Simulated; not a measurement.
# Calculations on C2H11PSi3

## 1. Relaxation

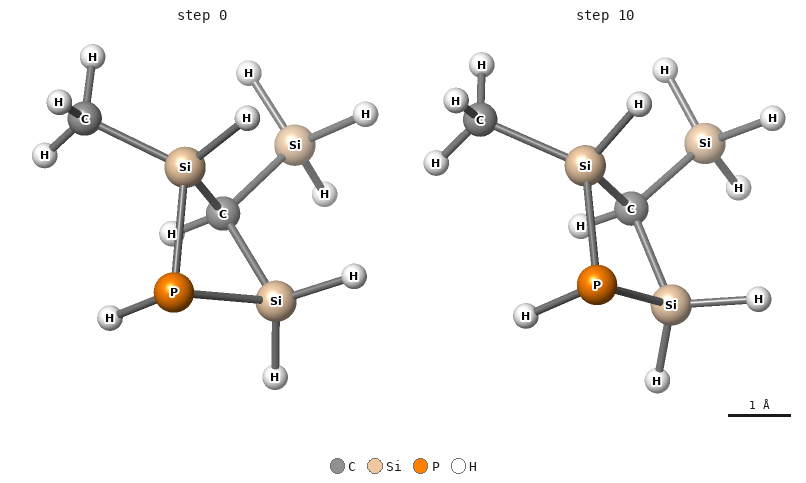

The structure of C₂H₁₁PSi₃ before (left) and after (right) a relaxation, at one scale.

A ball-and-stick model, seen at a tilt.

The run was meant to prepare an end point of a later path (hydrogen shift) calculation, from a guessed geometry; whether the relaxed structure still is that end point isn't judged here.

Method: UKS PBE/STO-3G. Set-up: collinear spin; force threshold 0.02 eV/Å; at most 50 steps.

Q: What changed between the two?

A: Over 10 geometry steps the energy falls by 25.6 kcal/mol. The largest force component goes from 3.8 to 0.0055 eV/Å. An H atom moves most after the best rigid fit: 0.61 Å. By element the largest moves are H 0.61 Å, P 0.46 Å, Si 0.24 Å, C 0.14 Å. Some distances before and after: P–Si 2.172 → 2.248 Å, C–Si 1.946 → 1.877 Å, C–H 1.173 → 1.104 Å, C–Si 1.978 → 1.909 Å. Among the angles between lasting bonds that change: Si–P–H 100.7° → 90.8°, H–Si–H 117.3° → 107.5°, C–Si–H 107.1° → 114.9°. The run took 71 s on 1 thread of Arm Neoverse V2, on a shared host, peak memory 0.18 GiB.

Limits of the set-up: STO-3G is a minimal basis, so the numbers are rough.

## 2. Relaxation

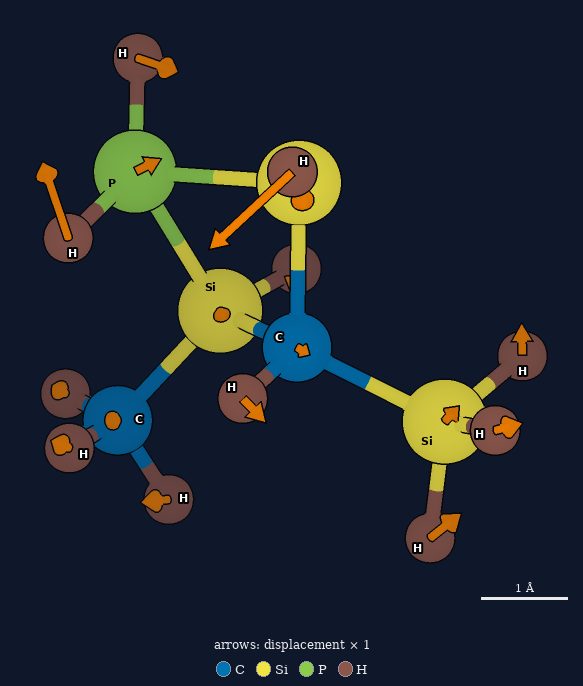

This is a relaxation of C₂H₁₁PSi₃. The starting structure is drawn; orange arrows show the displacements, at their true length. The two geometries are superimposed by the best rigid fit.

The picture is a ball-and-stick view, seen at a tilt.

The run was meant to prepare an end point of a later path (hydrogen shift) calculation, from a guessed geometry; whether the relaxed structure still is that end point isn't judged here.

Method: UKS PBE/STO-3G. Settings: collinear spin; force threshold 0.02 eV/Å; at most 50 steps.

> Which element moves most?

Hydrogen: up to 1.36 Å, against 0.74 Å for silicon.

> What happened in the run?

An H atom moves most after the best rigid fit: 1.36 Å. By element the largest moves are H 1.36 Å, Si 0.74 Å, P 0.36 Å, C 0.29 Å. Near-neighbour distances that change, for instance: Si–Si 2.720 → 3.021 Å, P–Si 2.172 → 2.434 Å, C–H 1.173 → 1.103 Å, C–Si 1.946 → 1.878 Å. Among the angles between lasting bonds that change: H–P–H 137.1° → 97.3°, Si–P–H 100.7° → 134.9°, P–Si–H 113.9° → 87.5°. After 20 accepted moves (21 points after the start) the energy has fallen by 270.7 kJ/mol. The largest force component goes from 4.5 to 0.013 eV/Å. The line search rejected the trial step at point 19 of the run, counted from 0.

Limits of the set-up: STO-3G is a minimal basis, so the numbers are rough.

## 3. Path

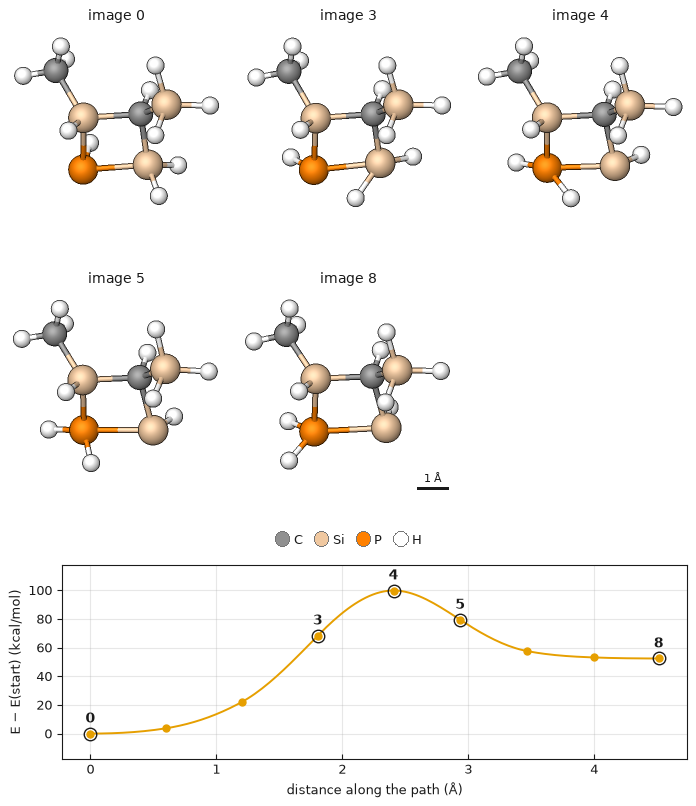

A search for the minimum-energy path of C₂H₁₁PSi₃ by the nudged elastic band. Images are numbered from 0 (start) to 8 (end). A ball-and-stick model, seen from a free direction.

Computed with UKS PBE/STO-3G. Run with 7 movable images; climbing image; force threshold 0.05 eV/Å; iteration limit 25; starting path through a guess of the saddle point.

### What happens along the path, and what is the barrier?

The highest point, image 4, lies 99.8 kcal/mol above the start and 47.4 kcal/mol above the end; the end is at +52.4 kcal/mol relative to the start. A hydrogen atom shifts from one atom to another. Breaking: H–Si (1.46 → 3.42 Å). Forming: H–P (3.10 → 1.41 Å). The band is converged. At the top, the vibrational analysis gives one imaginary mode (1130i cm⁻¹), as a transition state must have.

Limits of the set-up: STO-3G is a minimal basis, so the numbers are rough.
